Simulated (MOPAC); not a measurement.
# One shape, several levels: CH3AlClI (SMILES [CH3][Al]([Cl])[I])

Wanted: a comparison of 3 runs (MNDO, PM3, PM7) of CH3AlClI. 

The calculation is run with MOPAC 23.2.5.

10 further runs of the same task are left out: 4 that didn't finish, 6 set aside as unsound or not needed.

## (1) The system as given

The species is CH3AlClI (7 atoms), meant as a singlet with charge 0. SMILES: `[CH3][Al]([Cl])[I]`. The shape is that of a PBE0-D4/def2-TZVP optimisation.

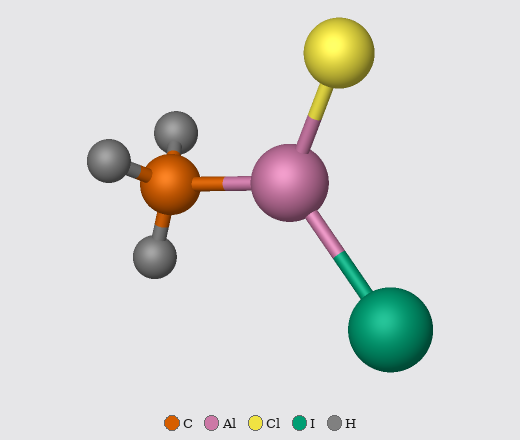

The structure, seen from a chosen angle (carbon orange, aluminium pink, chlorine yellow, iodine teal, hydrogen grey).

## (2) Energy and forces at MNDO (run 1)

ch3alcli.mop reads:

```
MNDO 1SCF BONDS DISP GRADIENTS AUX(PRECISION=6) THREADS=1
CH3AlClI

C -0.031200 1 0.994000 1 -0.036600 1
Al 0.097700 1 -0.931100 1 0.054100 1
Cl 1.681800 1 -1.843800 1 1.073500 1
I -1.553200 1 -2.430300 1 -0.997100 1
H -0.904700 1 1.316400 1 -0.605300 1
H -0.094200 1 1.415900 1 0.970600 1
H 0.865000 1 1.410900 1 -0.504800 1
```

Launch:

```sh
$ mopac ch3alcli.mop
```

ch3alcli.out:

```text
MOPAC v23.2.5
MNDO CALCULATION RESULTS
[...]
           Empirical Formula: C H3 Al Cl I  =     7 atoms
      MOLECULAR POINT GROUP   :   Cs
[...]
     SCF FIELD WAS ACHIEVED
[...]
                              SUM =        -52.76914 KCAL/MOL = FINAL HEAT OF FORMATION
          TOTAL ENERGY            =       -916.70711 EV
          ELECTRONIC ENERGY       =      -1941.53054 EV
          CORE-CORE REPULSION     =       1024.82343 EV
          COSMO AREA              =        143.85 SQUARE ANGSTROMS
          COSMO VOLUME            =        137.67 CUBIC ANGSTROMS
          GRADIENT NORM           =         65.41319          =       24.72386 PER ATOM
          IONIZATION POTENTIAL    =         10.528493 EV
          HOMO LUMO ENERGIES (EV) =        -10.528 -1.593
          NO. OF FILLED LEVELS    =         12
          MOLECULAR WEIGHT        =        204.3737         POINT GROUP:  Cs
[...]
                             CARTESIAN COORDINATES
   1    C       -0.031200000     0.994000000    -0.036600000
   2   Al        0.097700000    -0.931100000     0.054100000
   3   Cl        1.681800000    -1.843800000     1.073500000
   4    I       -1.553200000    -2.430300000    -0.997100000
   5    H       -0.904700000     1.316400000    -0.605300000
   6    H       -0.094200000     1.415900000     0.970600000
   7    H        0.865000000     1.410900000    -0.504800000
           Empirical Formula: C H3 Al Cl I  =     7 atoms
      MOLECULAR POINT GROUP   :   Cs
[...]
              NET ATOMIC CHARGES AND DIPOLE CONTRIBUTIONS
  ATOM NO.   TYPE          CHARGE      No. of ELECS.   s-Pop       p-Pop
    1          C          -0.141705        4.1417     1.25125     2.89046
    2         Al           0.662767        2.3372     1.01424     1.32299
    3         Cl          -0.346475        7.3465     1.98121     5.36526
    4          I          -0.196020        7.1960     1.97732     5.21870
    5          H           0.007385        0.9926     0.99261
    6          H           0.007014        0.9930     0.99299
    7          H           0.007034        0.9930     0.99297
 DIPOLE           X         Y         Z       TOTAL
 POINT-CHG.    -1.010     1.858    -0.656     2.214
 HYBRID         0.963     0.539     0.615     1.263
 SUM           -0.047     2.398    -0.042     2.398
[...]
 * JOB ENDED NORMALLY *
[...]
```

Run time: 0.04 s. Hardware: 1 thread of Arm Neoverse N1, shared host.

## (3) Energy and forces at PM3 (run 2)

job.mop reads:

```
DISP BONDS GRADIENTS 1SCF PM3 AUX(PRECISION=6) T=10M THREADS=1
CH3AlClI gradient

C     -0.031200 +1     0.994000 +1    -0.036600 +1
Al     0.097700 +1    -0.931100 +1     0.054100 +1
Cl     1.681800 +1    -1.843800 +1     1.073500 +1
I     -1.553200 +1    -2.430300 +1    -0.997100 +1
H     -0.904700 +1     1.316400 +1    -0.605300 +1
H     -0.094200 +1     1.415900 +1     0.970600 +1
H      0.865000 +1     1.410900 +1    -0.504800 +1
```

Launch:

```sh
$ mopac job.mop
```

job.out:

```text
MOPAC v23.2.5
PM3 CALCULATION RESULTS
[...]
           Empirical Formula: C H3 Al Cl I  =     7 atoms
      MOLECULAR POINT GROUP   :   Cs
[...]
     SCF FIELD WAS ACHIEVED
[...]
                              SUM =        -52.84057 KCAL/MOL = FINAL HEAT OF FORMATION
          TOTAL ENERGY            =       -823.11628 EV
          ELECTRONIC ENERGY       =      -1818.38605 EV
          CORE-CORE REPULSION     =        995.26977 EV
          COSMO AREA              =        143.85 SQUARE ANGSTROMS
          COSMO VOLUME            =        137.67 CUBIC ANGSTROMS
          GRADIENT NORM           =         41.27564          =       15.60073 PER ATOM
          IONIZATION POTENTIAL    =         10.077047 EV
          HOMO LUMO ENERGIES (EV) =        -10.077 -2.931
          NO. OF FILLED LEVELS    =         12
          MOLECULAR WEIGHT        =        204.3737         POINT GROUP:  Cs
[...]
                             CARTESIAN COORDINATES
   1    C       -0.031200000     0.994000000    -0.036600000
   2   Al        0.097700000    -0.931100000     0.054100000
   3   Cl        1.681800000    -1.843800000     1.073500000
   4    I       -1.553200000    -2.430300000    -0.997100000
   5    H       -0.904700000     1.316400000    -0.605300000
   6    H       -0.094200000     1.415900000     0.970600000
   7    H        0.865000000     1.410900000    -0.504800000
           Empirical Formula: C H3 Al Cl I  =     7 atoms
      MOLECULAR POINT GROUP   :   Cs
[...]
              NET ATOMIC CHARGES AND DIPOLE CONTRIBUTIONS
  ATOM NO.   TYPE          CHARGE      No. of ELECS.   s-Pop       p-Pop
    1          C          -0.343804        4.3438     1.19134     3.15246
    2         Al           0.746951        2.2530     0.60773     1.64532
    3         Cl          -0.223692        7.2237     1.96540     5.25829
    4          I          -0.364131        7.3641     1.46411     5.90002
    5          H           0.060702        0.9393     0.93930
    6          H           0.062011        0.9380     0.93799
    7          H           0.061962        0.9380     0.93804
 DIPOLE           X         Y         Z       TOTAL
 POINT-CHG.     1.277     2.475     0.807     2.900
 HYBRID        -0.278     0.437    -0.180     0.548
 SUM            0.999     2.912     0.628     3.142
[...]
 * JOB ENDED NORMALLY *
[...]
```

Wall time 0.04 s (1 thread of Arm Neoverse N1, shared host).

## (4) Energy and gradient at PM7 (run 3)

job.mop reads:

```
PM7 1SCF DISP GRADIENTS BONDS AUX(PRECISION=9) THREADS=1
CH3AlClI, PM7

C -0.031200 1 0.994000 1 -0.036600 1
Al 0.097700 1 -0.931100 1 0.054100 1
Cl 1.681800 1 -1.843800 1 1.073500 1
I -1.553200 1 -2.430300 1 -0.997100 1
H -0.904700 1 1.316400 1 -0.605300 1
H -0.094200 1 1.415900 1 0.970600 1
H 0.865000 1 1.410900 1 -0.504800 1
```

Launch:

```sh
$ mopac job.mop
```

job.out:

```text
MOPAC v23.2.5
PM7 CALCULATION RESULTS
[...]
           Empirical Formula: C H3 Al Cl I  =     7 atoms
      MOLECULAR POINT GROUP   :   Cs
[...]
     SCF FIELD WAS ACHIEVED
[...]
                              SUM =        -55.98908 KCAL/MOL = FINAL HEAT OF FORMATION
          TOTAL ENERGY            =       -721.50997 EV
          ELECTRONIC ENERGY       =      -1764.94907 EV
          CORE-CORE REPULSION     =       1043.43910 EV
          COSMO AREA              =        143.85 SQUARE ANGSTROMS
          COSMO VOLUME            =        137.67 CUBIC ANGSTROMS
          GRADIENT NORM           =        160.51283          =       60.66815 PER ATOM
          IONIZATION POTENTIAL    =          9.918926 EV
          HOMO LUMO ENERGIES (EV) =         -9.919 -0.862
          NO. OF FILLED LEVELS    =         12
          MOLECULAR WEIGHT        =        204.3737         POINT GROUP:  Cs
[...]
                             CARTESIAN COORDINATES
   1    C       -0.031200000     0.994000000    -0.036600000
   2   Al        0.097700000    -0.931100000     0.054100000
   3   Cl        1.681800000    -1.843800000     1.073500000
   4    I       -1.553200000    -2.430300000    -0.997100000
   5    H       -0.904700000     1.316400000    -0.605300000
   6    H       -0.094200000     1.415900000     0.970600000
   7    H        0.865000000     1.410900000    -0.504800000
           Empirical Formula: C H3 Al Cl I  =     7 atoms
      MOLECULAR POINT GROUP   :   Cs
[...]
              NET ATOMIC CHARGES AND DIPOLE CONTRIBUTIONS
  ATOM NO.   TYPE          CHARGE      No. of ELECS.   s-Pop       p-Pop       d-Pop
    1          C          -0.798852        4.7989     1.03885     3.76000
    2         Al           0.428863        2.5711     0.24465     1.52242     0.80407
    3         Cl          -0.167520        7.1675     1.95951     5.20570     0.00231
    4          I          -0.089460        7.0895     1.74321     5.34348     0.00277
    5          H           0.206637        0.7934     0.79336
    6          H           0.210157        0.7898     0.78984
    7          H           0.210175        0.7898     0.78983
 DIPOLE           X         Y         Z       TOTAL
 POINT-CHG.    -0.485     0.956    -0.314     1.117
 HYBRID         0.288     1.211     0.179     1.258
 SUM           -0.196     2.167    -0.135     2.180
[...]
 * JOB ENDED NORMALLY *
[...]
```

Run time: 0.82 s. Hardware: 1 thread of Arm Neoverse N1, shared host.

## (5) All runs side by side

| run | level | heat of formation (kcal/mol) | dipole moment (D) | HOMO energy (eV) | LUMO energy (eV) | wall time |
| --- | --- | --- | --- | --- | --- | --- |
| 1 | MNDO | -52.77 | 2.40 | -10.53 | -1.59 | 0.04 s |
| 2 | PM3 | -52.84 | 3.14 | -10.08 | -2.93 | 0.04 s |
| 3 | PM7 | -55.99 | 2.18 | -9.92 | -0.86 | 0.82 s |

## (6) Results

| quantity | value |
| --- | --- |
| run 3: total energy | -26.51500 Eh |
| run 3: dipole moment | 2.18 D |
| run 3: HOMO energy | -9.92 eV |
| run 3: LUMO energy | -0.86 eV |
| run 3: HOMO–LUMO gap | 9.06 eV |
| run 3: dispersion energy | -2.48 kJ/mol |
| run 3: heat of formation at this unrelaxed shape | -56.0 kcal/mol |
| run 3: largest force on an atom | 4.862 eV/Å |

**Reading.** The dipole moment (its size) runs from 2.18 D (PM7) to 3.14 D (PM3). The HOMO–LUMO gap runs from 7.15 eV (PM3) to 9.06 eV (PM7). Force-field and semi-empirical energies have zeros of their own, so their totals don't compare. All runs together took 0.9 s, the longest 0.82 s.
